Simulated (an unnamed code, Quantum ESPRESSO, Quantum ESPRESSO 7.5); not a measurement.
## In2STe, 1 layer: biaxial strain by an ASE script

Wanted: deformation of the bands of In2STe, 1 layer, driven from Python.

Main program and level: Quantum ESPRESSO 7.5; plane-wave DFT, PBE, GBRV ultrasoft pseudopotentials (geometry by the unnamed code with PAW datasets; geometry under PBE).

### 1. The structure

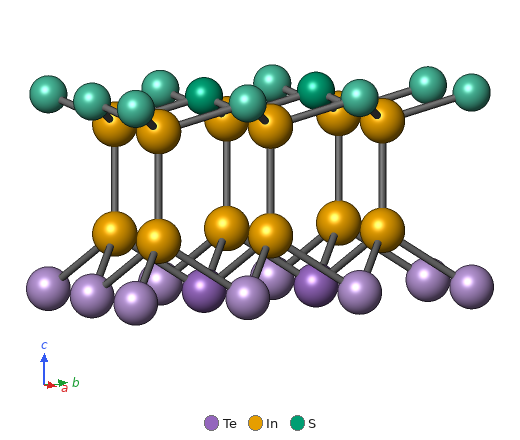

The starting structure, seen from the side, with the c axis up (tellurium purple, indium orange, sulfur teal). 1×2×1 cells are drawn. Some periodic images of atoms are drawn too.

The cell holds 4 atoms: 1 Te, 2 In and 1 S. Cell: a = 4.157 Å, b = 4.157 Å, c = 20.038 Å, α = 90.0°, β = 90.0°, γ = 120.0°. It derives from In2STe. Vacuum lies along c.

Coordinates:

```cif
data_structure
_symmetry_space_group_name_H-M 'P 1'
_symmetry_Int_Tables_number 1
_cell_length_a 4.1574
_cell_length_b 4.1574
_cell_length_c 20.0382
_cell_angle_alpha 90.000
_cell_angle_beta 90.000
_cell_angle_gamma 120.000
_cell_volume 299.94
loop_
_atom_site_label
_atom_site_type_symbol
_atom_site_fract_x
_atom_site_fract_y
_atom_site_fract_z
_atom_site_occupancy
Te1 Te 0.33333 0.66667 0.37428 1
In2 In 0.00000 0.00000 0.44910 1
In3 In 0.00000 0.00000 0.59083 1
S4 S 0.33333 0.66667 0.62572 1
```

### 2. Geometry from the unnamed code

A relaxation in the unnamed code fixes the structure of this slab for the runs on it.

Contents of input.yaml:

```yaml
crystal:
  lattice:
    - [4.1574, 0.0, 0.0]
    - [-2.0787, 3.6004140137, 0.0]
    - [0.0, 0.0, 20.0382444634]
  atoms:
    - { symbol: Te, position: [0.3333333333, 0.6666666667, 0.3742842849] }
    - { symbol: In, position: [0.0, 0.0, 0.4491007928] }
    - { symbol: In, position: [0.0, 0.0, 0.5908297754] }
    - { symbol: S, position: [0.3333333333, 0.6666666667, 0.6257157151] }
kpoints:
  mp_grid: { grid: [6, 6, 1] }
hamiltonian:
  xc: pbe
scf:
  occupations: { method: fermi_dirac, width: 0.05 }
  convergence: { dr2_threshold: 1.0e-08 }
efield:
  axis: 3
  dipole_correction: true
  ramp_position: 0.97
  ramp_width: 0.04
relax:
  f_tol: 0.01
  cell: { fix: [c, alpha, beta] }
output:
  write_potential: true
  write_density: true
  volumetric_format: npy
```

Run with:

```console
$ dft run input.yaml --threads 4 --pin off --max-ram 8192MiB --backend cpu --events-out ev --progress --plain --runs-dir out
```

Numbers of over 12 decimals in the logs are rounded to 6 here.

Output:

```text
Warning: relax.cell: scf.convergence.dr2_threshold = 1e-8 eV is looser than the 4e-10 eV advised for a relaxation that steers and ends on the stress (1e-10 eV for each atom of the cell: 4). What an SCF threshold leaves in a stress goes as its square root, and in the free energy as the threshold itself, and one threshold admits the most on a small cell: [figures from the program's tests cut] Set scf.convergence.dr2_threshold to 4e-10 eV or tighter. The threshold is an SCF's pass mark: one that does not reach it within its budget of iterations ends unconverged, or closes short of it on a stop that the run arms, and scf.convergence.dr2_threshold's page says what that costs each kind of run
Engine: dft, aarch64-unknown-linux-gnu
Pseudopotentials: kind: paw
Pseudopotential: Te, paw, valence charge 16, recommended cutoff 420 eV (normal), Te.paw
Pseudopotential: In, paw, valence charge 13, recommended cutoff 420 eV (normal), In.paw
Pseudopotential: S, paw, valence charge 6, recommended cutoff 420 eV (normal), S.paw
Functional definition: PBE
  parameter kappa = 0.804
  parameter beta = 0.066725
  exchange = pbe_x(kappa = kappa, mu = beta*pi^2/3)
  correlation = pbe_c(beta = beta)
Crystal: 4 atoms, lattice volume = 299.940 Å³
Basis set: ecut = 420 eV, 5797 PW (Γ), exchange–correlation on 60×60×270 points (8 copies of the dense FFT grid, shifted against one another)
Bands: 29, of which v1, the nominal top of the filled ones, is band 24 counted from 1 (23 counted from 0)
Symmetry: 6 space group operations
Space group: P3m1 (ITA 156), of the structure as read, at distance tolerance 6.7e-5 Å
k-points: 7 of 36 (time reversal used)
Non-local potential: Te, projectors of the file, l = 0: 2, l = 1: 2, l = 2: 2, l = 3: 2
Non-local potential: In, projectors of the file, l = 0: 2, l = 1: 2, l = 2: 2, l = 3: 2
Non-local potential: S, projectors of the file, l = 0: 2, l = 1: 2, l = 2: 2
PAW form: soft (Blöchl's): semilocal exchange-correlation on the pseudo side does not see the compensation charge
PAW one-centre angular grid: Te, 590 points (default); XC on 64 Gauss nodes
PAW one-centre angular grid: In, 590 points (default); XC on 64 Gauss nodes
PAW one-centre angular grid: S, 110 points (default); XC on 64 Gauss nodes
Initial density: superposition of atomic densities (neutral atoms: chi_scale 0, normalization atom), corrected by the library's trained network
Initial wavefunctions: pseudopotential atomic-orbital guess
Functional: x = pbe(κ = 0.804, μ = 0.219515), c = pbe(β = 0.066725)
SCF iter   1: F=—  HF=-19079.042327 eV  |F-HF|=—  |Δ(HF+E_count)|=         —  Δρ=1.04e-3  dr2=6.61e-3  ethr=1.77e-3  p=0.026 e·Å  D=1.58e-2 V/Å  ΔV_dip=-0.32 eV  dr2_dipole=6.11e-4  V_vac-E_F(+/−)=4.50/4.82 eV  ⟨swp⟩=7.3  Hψ=1041  notcnv=0
efield: sawtooth ramp at fractional position 0.9700 (set: `efield.ramp_position`, or a place that a band, a saddle search or an elastic batch's reference lends), width 0.0400; the density the first Hamiltonian is built on has a dipole p = 0.026 e·Å; the dipole correction subtracts the counter field D = 1.58e-2 V/Å, which shifts the + side's vacuum level by -0.32 eV against the − side's; the planar-averaged density in the ramp window peaks in size at 1.5e-5 e/Å³
preconditioner: auto → Resta (q_TF=auto, 2.010 Å⁻¹)  ε∞=2.0  [insulator: Δε(μ)=0.615 eV  Ē_g=13.274 eV  σ=0.050 eV  W_gap=1.00  n_scr=54 (ndim 8)  ℏωp=13.2 eV  f_vac=0.574  D(μ)=0.01/eV (n_scr^D=0)  ε∞_Penn≈2.0  vacuum switching on, ρ_ref=1.3e-2 e/Å³]
SCF iter   2: F=—  HF=-19079.044395 eV  |F-HF|=—  |Δ(HF+E_count)|=   2.07e-3  Δρ=7.10e-4  dr2=7.62e-3  ethr=1.38e-5  p=0.037 e·Å  D=2.24e-2 V/Å  ΔV_dip=-0.45 eV  dr2_dipole=3.24e-3  V_vac-E_F(+/−)=4.46/4.90 eV  ⟨swp⟩=3.6  Hψ=527  notcnv=0  defer=3
SCF iter   3: F=—  HF=-19079.044683 eV  |F-HF|=—  |Δ(HF+E_count)|=   2.88e-4  Δρ=4.43e-4  dr2=5.78e-3  ethr=1.38e-5  p=0.019 e·Å  D=1.13e-2 V/Å  ΔV_dip=-0.23 eV  dr2_dipole=2.12e-3  V_vac-E_F(+/−)=4.61/4.83 eV  ⟨swp⟩=2.4  Hψ=260  notcnv=0  defer=3
SCF iter   4: F=—  HF=-19079.044662 eV  |F-HF|=—  |Δ(HF+E_count)|=   2.20e-5  Δρ=1.98e-4  dr2=4.18e-4  ethr=1.20e-5  p=0.024 e·Å  D=1.43e-2 V/Å  ΔV_dip=-0.29 eV  dr2_dipole=7.65e-5  V_vac-E_F(+/−)=4.58/4.87 eV  ⟨swp⟩=1.6  Hψ=217  notcnv=0  defer=3
SCF iter   5: F=—  HF=-19079.044911 eV  |F-HF|=—  |Δ(HF+E_count)|=   2.50e-4  Δρ=6.25e-5  dr2=2.06e-5  ethr=8.71e-7  p=0.024 e·Å  D=1.42e-2 V/Å  ΔV_dip=-0.29 eV  dr2_dipole=1.24e-6  V_vac-E_F(+/−)=4.60/4.88 eV  ⟨swp⟩=2.1  Hψ=241  notcnv=0  defer=3
SCF iter   6: F=—  HF=-19079.044894 eV  |F-HF|=—  |Δ(HF+E_count)|=   1.72e-5  Δρ=2.36e-5  dr2=1.60e-6  ethr=4.29e-8  p=0.023 e·Å  D=1.41e-2 V/Å  ΔV_dip=-0.28 eV  dr2_dipole=1.46e-7  V_vac-E_F(+/−)=4.60/4.88 eV  ⟨swp⟩=2.9  Hψ=381  notcnv=0  defer=3
SCF iter   7: F=—  HF=-19079.044802 eV  |F-HF|=—  |Δ(HF+E_count)|=   9.22e-5  Δρ=8.87e-6  dr2=1.90e-7  ethr=3.34e-9  p=0.023 e·Å  D=1.40e-2 V/Å  ΔV_dip=-0.28 eV  dr2_dipole=3.93e-10  V_vac-E_F(+/−)=4.60/4.88 eV  ⟨swp⟩=2.0  Hψ=255  notcnv=0  defer=3
SCF iter   8: F=—  HF=-19079.044802 eV  |F-HF|=—  |Δ(HF+E_count)|=   4.30e-7  Δρ=1.93e-6  dr2=1.23e-8  ethr=3.95e-10  p=0.023 e·Å  D=1.40e-2 V/Å  ΔV_dip=-0.28 eV  dr2_dipole=2.09e-10  V_vac-E_F(+/−)=4.60/4.88 eV  ⟨swp⟩=2.4  Hψ=325  notcnv=0  defer=3
SCF iter   9: F=-19079.044802 eV  HF=-19079.044802 eV  |F-HF|=1.34e-9  |Δ(HF+E_count)|=   1.91e-8  Δρ=4.79e-7  dr2=5.86e-10  ethr=2.08e-11  p=0.023 e·Å  D=1.40e-2 V/Å  ΔV_dip=-0.28 eV  dr2_dipole=5.11e-21  V_vac-E_F(+/−)=4.60/4.88 eV  ⟨swp⟩=8.6  Hψ=1298  notcnv=0
SCF 1 converged in 9 iterations: F = -19079.044802 eV  dr2 = 5.86e-10
  greatest PAW one-centre occupation: 0.998 electrons in one spin orbital (limit 2), on the Te atom at site 0 (counted from 0), in its partial waves of l = 2
relax step   1: F+E_penalty+E_count = -19079.04480235 eV  Δ(F+E_penalty+E_count) = +0.000e0 eV  max|allowed force component| = 1.235e0 eV/Å  Δτ_max = 0.0000 Å  P = +1.140 GPa  Ω = 299.940 Å³  fix = [c, alpha, beta]  reactions: c +0.483 GPa  (9 SCF iters, accepted)
Crystal: 4 atoms, lattice volume = 304.825 Å³
Basis set: ecut = 420 eV, 5881 PW (Γ), exchange–correlation on 60×60×270 points (8 copies of the dense FFT grid, shifted against one another)
Initial density: handed on by an earlier stage of this run
Initial wavefunctions: those handed on with the density
iter 1 solved again at ethr=4.73e-4 eV; its pass at ethr=3.10e-3 eV (dr2=2.27e-1 eV) is discarded
[...]
SCF iter   8: F=—  HF=-19079.268054 eV  |F-HF|=—  |Δ(HF+E_count)|=   4.80e-8  Δρ=1.92e-6  dr2=1.33e-8  ethr=3.32e-10  p=-0.042 e·Å  D=-2.54e-2 V/Å  ΔV_dip=0.51 eV  dr2_dipole=2.02e-11  V_vac-E_F(+/−)=5.28/4.77 eV  ⟨swp⟩=2.4  Hψ=345  notcnv=0  defer=1
SCF iter   9: F=-19079.268054 eV  HF=-19079.268054 eV  |F-HF|=1.23e-9  |Δ(HF+E_count)|=   1.24e-8  Δρ=5.04e-7  dr2=1.88e-9  ethr=2.08e-11  p=-0.042 e·Å  D=-2.54e-2 V/Å  ΔV_dip=0.51 eV  dr2_dipole=2.90e-11  V_vac-E_F(+/−)=5.28/4.77 eV  ⟨swp⟩=8.6  Hψ=1306  notcnv=0
SCF 3 converged in 9 iterations: F = -19079.268054 eV  dr2 = 1.88e-9
relax step   3: F+E_penalty+E_count = -19079.26805406 eV  Δ(F+E_penalty+E_count) = -2.426e-3 eV  max|allowed force component| = 1.674e-1 eV/Å  Δτ_max = 0.0893 Å  P = -0.248 GPa  Ω = 301.327 Å³  energy of the carried Pulay correction = -1.123e-4 eV  fix = [c, alpha, beta]  reactions: c -0.395 GPa  (9 SCF iters, accepted)
[...]
relax step   4: F+E_penalty+E_count = -19079.27312532 eV  Δ(F+E_penalty+E_count) = -5.071e-3 eV  max|allowed force component| = 1.133e-2 eV/Å  Δτ_max = 0.0385 Å  P = -0.046 GPa  Ω = 301.678 Å³  energy of the carried Pulay correction = -1.407e-4 eV  fix = [c, alpha, beta]  reactions: c -0.031 GPa  (8 SCF iters, accepted)
[...]
relax step   5: F+E_penalty+E_count = -19079.27332935 eV  Δ(F+E_penalty+E_count) = -2.040e-4 eV  max|allowed force component| = 6.784e-3 eV/Å  Δτ_max = 0.0026 Å  P = -0.013 GPa  Ω = 301.060 Å³  energy of the carried Pulay correction = -9.077e-5 eV  fix = [c, alpha, beta]  reactions: c +0.002 GPa  (6 SCF iters, accepted)
Initial wavefunctions: pseudopotential atomic-orbital guess (no wavefunctions were taken with the density)
iter 1 solved again at ethr=4.47e-7 eV; its pass at ethr=3.10e-3 eV (dr2=2.14e-4 eV) is discarded
SCF iter   1: F=—  HF=-19079.273228 eV  |F-HF|=—  |Δ(HF+E_count)|=         —  Δρ=2.30e-5  dr2=4.31e-8  ethr=4.47e-7  p=-0.043 e·Å  D=-2.60e-2 V/Å  ΔV_dip=0.52 eV  dr2_dipole=1.42e-10  V_vac-E_F(+/−)=5.29/4.77 eV  ⟨swp⟩=3.1  Hψ=1585  notcnv=0
efield: sawtooth ramp at fractional position 0.9700 (set: `efield.ramp_position`, or a place that a band, a saddle search or an elastic batch's reference lends), width 0.0400; the density the first Hamiltonian is built on has a dipole p = -0.043 e·Å; the dipole correction subtracts the counter field D = -2.60e-2 V/Å, which shifts the + side's vacuum level by +0.52 eV against the − side's; the planar-averaged density in the ramp window peaks in size at 2.6e-6 e/Å³
eigensolver tolerance schedule: the retry pair's looser diagonalisation over-reported the residual by 4971.13 of it (diagonalisation noise at 2.52 of the residual, at the tolerance the schedule requests for it); recorded, not acted on — ethr = c·dr2/N_el stays at c = 1.0e-1
SCF iter   2: F=—  HF=-19079.273307 eV  |F-HF|=—  |Δ(HF+E_count)|=   7.92e-5  Δρ=1.15e-5  dr2=1.22e-8  ethr=8.98e-11  p=-0.043 e·Å  D=-2.60e-2 V/Å  ΔV_dip=0.52 eV  dr2_dipole=4.40e-10  V_vac-E_F(+/−)=5.29/4.77 eV  ⟨swp⟩=3.3  Hψ=531  notcnv=0
SCF iter   3: F=—  HF=-19079.273385 eV  |F-HF|=—  |Δ(HF+E_count)|=   7.75e-5  Δρ=3.38e-6  dr2=1.58e-8  ethr=2.08e-11  p=-0.043 e·Å  D=-2.59e-2 V/Å  ΔV_dip=0.52 eV  dr2_dipole=5.35e-9  V_vac-E_F(+/−)=5.29/4.77 eV  ⟨swp⟩=14.3  Hψ=1582  notcnv=0
SCF iter   4: F=-19079.273399 eV  HF=-19079.273396 eV  |F-HF|=3.15e-6  |Δ(HF+E_count)|=   1.14e-5  Δρ=1.25e-6  dr2=5.87e-9  ethr=2.08e-11  p=-0.043 e·Å  D=-2.60e-2 V/Å  ΔV_dip=0.52 eV  dr2_dipole=2.62e-9  V_vac-E_F(+/−)=5.29/4.77 eV  ⟨swp⟩=7.4  Hψ=1291  notcnv=0
SCF 6 converged in 4 iterations: F = -19079.273399 eV  dr2 = 5.87e-9
relax step   6: F+E_penalty+E_count = -19079.27339926 eV  Δ(F+E_penalty+E_count) = -6.990e-5 eV  max|allowed force component| = 6.806e-3 eV/Å  Δτ_max = 0.0000 Å  P = -0.014 GPa  Ω = 301.060 Å³  fix = [c, alpha, beta]  reactions: c +0.001 GPa  stress off target by 2.14e-2 GPa on what of the cell is left free  SCF on the basis re-selected at this cell (its energy is not comparable with the rows above)  (4 SCF iters)
basis re-selected at this cell: Δ(F+E_penalty+E_count) = -6.990e-5 eV, ΔP = -0.001 GPa vs the last step (what re-selecting the basis moved, of the pressure what is left beyond the Pulay correction that the steps carried, after the strain that the cell walked since its last selection, with what the two solves' SCF thresholds leave and, on support functions, any second-order correction that the steps lacked; it is no m [...]
WARN: The output density's exchange-correlation potential varies sharply where the density is thin. Do not read a vacuum level from v_tot or v_xc, or from such a field of the output density. On a cell that repeats whose density bears no net charge and no dipole along the vacuum's axis use v_es (v_loc + v_h of the components); under efield.dipole_correction with no amplitude use v_es + v_field, which holds any externa [...]
SCF converged after 4 iterations
Free energy (F): -19079.273399 eV
Harris-Foulkes:  -19079.273396 eV  (|F-HF|=3.15e-6)
Internal energy: -19079.273389 eV  (E = F + TS)
E sigma→0 (E₀):  -19079.273394 eV
Entropy (-TS):   -0.000010 eV (-0.003 meV/atom)
Fermi energy:    -0.098146 eV
Dipole field:    D = -0.025903 V/Å  (p = -0.043096 e·Å, saw-weighted, corrected)
Work function:   Φ+ = 5.2939 eV   Φ− = 4.7749 eV
Levels:          The Fermi level and band energies are counted from a zero that moves with the ramp; work functions are not
--- Per-component energies (eV) ---
  E_band       = -751.699052
  E_kinetic    = 770.105786
  E_local      = -23005.371097  (includes V_loc(G=0)·N_el)
  E_nonlocal   = 452.800918
  E_hartree    = 11205.416203
  E_xc         = -650.232158
  E_vxc        = -387.670797  (∫ρ·V_xc dr)
  E_paw        = -13572.811642  (= ΣΔE_a)
  E_vpaw       = -992.213103  (= ΣTr[D̂ρ^β])
  E_aug_tail   = -0.000136  (compensation charges beyond the density's cutoff)
  E_efield     = 0.000558  (sawtooth field / dipole correction)
  E_vefield    = -0.182156  (∫n·V_field dr)
  E_ewald      = 5720.818179
  E_smearing   = -0.000010  (= −TS)
  E_closure    = 0.000000  (closes the sum)
  Σ components = -19079.273399   (vs F -19079.273399, Δ=0.00e0)
--- Forces (eV/Å), atoms counted from 1 ---
  atom   1  Te     0.00000000     0.00000000    -0.00060194
  atom   2  In     0.00000000    -0.00000000    -0.00174201
  atom   3  In    -0.00000000    -0.00000000     0.00680515
  atom   4  S      0.00000000     0.00000000    -0.00446394
  max |Σ_I F_I| component: 2.75e-6 eV/Å
--- Stress (GPa, compression-positive) ---
       -0.021395       0.000000      -0.000000
        0.000000      -0.021395       0.000000
       -0.000000       0.000000       0.001434
  P = ⅓ Tr σ = -0.0138 GPa (-0.138 kbar)
--- Band table (eV; the first three rows and the last of 7) ---
  k-point 0: bands = [... 20 lower, -2.2001, -1.0207, -0.5639, -0.5639, 0.3326, 2.1481, 3.6403, 3.6403, ... 1 higher]
  k-point 1: bands = [... 20 lower, -2.4251, -1.9341, -0.9279, -0.8942, 1.1195, 2.4286, 3.3582, 3.9172, ... 1 higher]
  k-point 2: bands = [... 20 lower, -2.8186, -2.4802, -1.4973, -1.2300, 1.2010, 1.6988, 3.3246, 3.7150, ... 1 higher]
  k-point 6: bands = [... 20 lower, -3.4266, -2.5565, -2.0111, -1.9652, 1.6405, 1.8573, 3.2130, 4.1075, ... 1 higher]
--- Relaxed structure (5 steps of the walk, 5 accepted, 1 SCFs on fresh bases) ---
  F+E_penalty+E_count = -19079.27339926 eV   max|allowed force component| = 6.806e-3 eV/Å   (the final SCF, on the basis selected at the relaxed cell)
  cell:  # Å, volume = 301.0596 Å³
    - [4.165154, 5.739109260183606e-19, 0]
    - [-2.082577, 3.607129, 0]
    - [0, 0, 20.0382444634]
  atoms:
    - { symbol: Te, position: [0.333333, 0.666667, 0.370651] }
    - { symbol: In, position: [0, -3.700743415524894e-17, 0.445282] }
    - { symbol: In, position: [0, -3.700743415524894e-17, 0.586264] }
    - { symbol: S, position: [0.333333, 0.666667, 0.637734] }
```

Elapsed: 8 s, on 4 threads of Arm Neoverse V2, shared host; peak memory 0.61 GiB; 29 s of CPU time.

Relaxation path:

```
step  energy less that of the first step (eV)  largest force component (eV/Å)  pressure (GPa)  volume (Å³)
   1                                   0.0000                          1.2355            1.14       299.94
   2                                  -0.2208                          0.1439            0.07       304.82
   3                                  -0.2233                          0.1674           -0.25       301.33
   4                                  -0.2283                          0.0113           -0.05       301.68
   5                                  -0.2285                          0.0068           -0.01       301.06
  6*                                  -0.2286                          0.0068           -0.01       301.06
```

Relaxation steps marked * repeat the geometry before them on a plane-wave basis chosen anew for their cell, so energy and pressure can jump there.

Forces are held to the 6 operations that the run works with; a distortion that breaks them can't arise in this run.

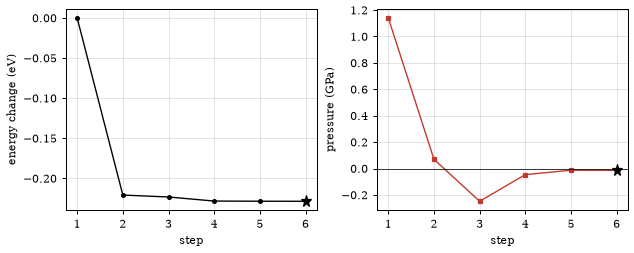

Energy and pressure along the relaxation. Stars mark steps on a basis chosen anew.

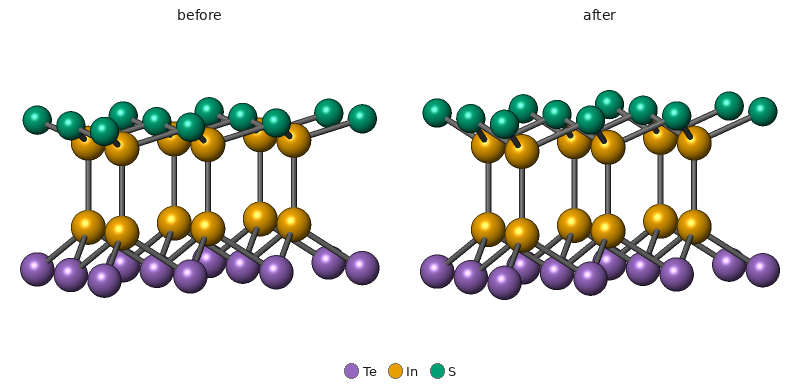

The structure before and after the relaxation, drawn at the same scale.

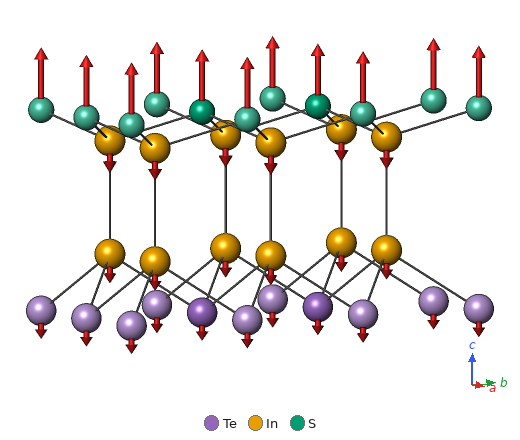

Displacements in the relaxation, exaggerated, measured against the changing cell; the longest in the cell stands for 0.24 Å. 1×2×1 cells are drawn. Some periodic images of atoms are drawn too.

```csv
cell as run,before,after,change
a (Å),4.157,4.165,+0.2 %
b (Å),4.157,4.165,+0.2 %
```

The atoms that moved most (Å, along periodic axes as changes of fractional coordinates times the final cell, across vacuum about the mean position):

```csv
atom,dx,dy,dz,length
S4,0.000,0.000,0.241,0.241
In3,0.000,0.000,-0.091,0.091
In2,0.000,0.000,-0.077,0.077
Te1,0.000,0.000,-0.073,0.073
```

The relaxed structure:

```xyz
4
Lattice="4.1652 0.0000 0.0000 -2.0826 3.6071 0.0000 0.0000 0.0000 20.0382" Properties=species:S:1:pos:R:3
Te    0.0000    2.4048    7.4272
In    0.0000    0.0000    8.9227
In    0.0000    0.0000   11.7477
S     0.0000    2.4048   12.7791
```

Read from the output:

* free energy: -19079.2734 eV
* Fermi energy: -0.09815 eV
* gap by band count: 0.8966 eV
* symmetry operations: 6
* dipole along the normal: -0.04310 e·Å
* vacuum level at the upper face over a Fermi level inside the gap: 5.294 eV
* vacuum level at the lower face over a Fermi level inside the gap: 4.775 eV

(Part 1 of 2 ends here.)

[Logs are printed without paths, hosts, clocks, repeated set-up lines and the standing remarks that a program may print on its own settings, such as how far it seeks lower states.]

[Hosts, paths, dates, database ids (printed as entryN), source tags and the programs' standing remarks are cut or masked in the printed files.]

[Maps of the electrostatic potential energy from the unnamed code leave out the sawtooth potential of an applied field or a dipole correction, so their vacuum need not be flat; planar profiles and work functions include it.]
